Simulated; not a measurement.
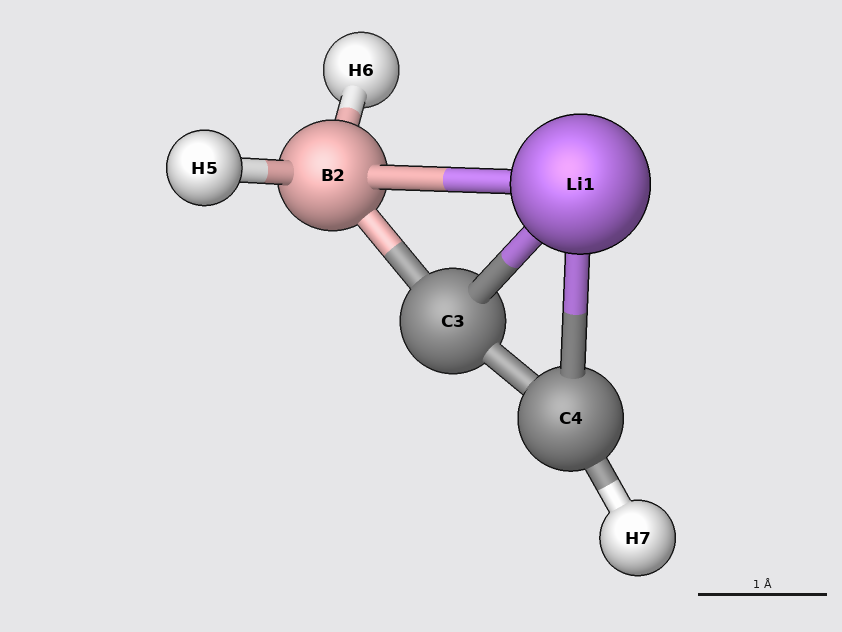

The atoms are numbered. Charge 0, doublet. The computed structure is the end point of a PBE0-D4/def2-TZVP optimisation. No frequency run is at hand to confirm it as a minimum.

Estimate the angles B2–Li1–C3, B2–Li1–C4, C3–Li1–C4, Li1–B2–C3, Li1–B2–H5, C3–B2–H5, H5–B2–H6, Li1–C3–B2, Li1–C3–C4, B2–C3–C4, Li1–C4–C3, Li1–C4–H7, C3–C4–H7.

| angle | degrees |
| --- | --- |
| B2–Li1–C3 | 36.9 |
| B2–Li1–C4 | 72.5 |
| C3–Li1–C4 | 35.6 |
| Li1–B2–C3 | 53.6 |
| Li1–B2–H5 | 108.1 |
| C3–B2–H5 | 119.7 |
| H5–B2–H6 | 120.6 |
| Li1–C3–B2 | 89.5 |
| Li1–C3–C4 | 76.2 |
| B2–C3–C4 | 165.7 |
| Li1–C4–C3 | 68.3 |
| Li1–C4–H7 | 140.3 |
| C3–C4–H7 | 151.4 |

The PBE0-D4/def2-TZVP run behind this (7 atoms in its input) took 21 s of wall time on 2 threads of Intel Xeon Platinum 8223CL. The host was shared, so the time is rough. The program was a development build.
